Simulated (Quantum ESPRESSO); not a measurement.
# Band structure of BaIF

A single layer of BaIF with a hexagonal cell, 3.3 Å from its lowest to its highest nuclei; a = 4.353 Å in the plane. The bands below were computed with PBE in Quantum ESPRESSO (a plane-wave cutoff of 1034 eV). Dots are the computed points. Zero is the top of the valence band.

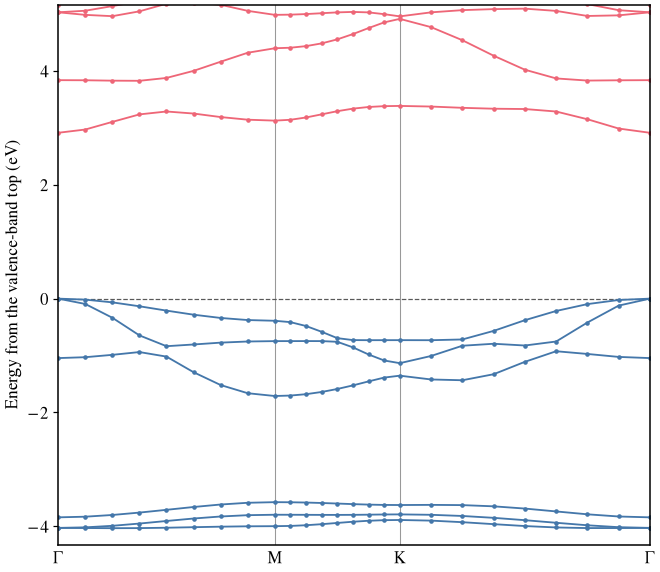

## Read from the plot

1. Where on the path does the valence band peak?
2. Where is the bottom of the conduction band?
3. Is the gap on this path direct, and how large is it?

## Answers

1. At Γ.
2. At Γ.
3. Direct, 2.91 eV.

PBE as a rule gives too small a gap, so the measured one is probably larger. Spin–orbit coupling is left out.

Measured cost of this study's runs, whether or not they are used above (Quantum ESPRESSO's pw.x, PBE, BaIF, 3 atoms, cutoff 76 Ry), all on 4 MPI ranks of AMD EPYC 9R14 (Zen 4), shared host:

| run | k-mesh | wall time |
| --- | --- | --- |
| SCF | 9×9×1 | 24 s |
| bands at fixed density | – | 14 s |

Each time is that of one step. Some steps read the files of earlier runs, which need not all be listed here.

[This study's Quantum ESPRESSO runs used version 7.5.]
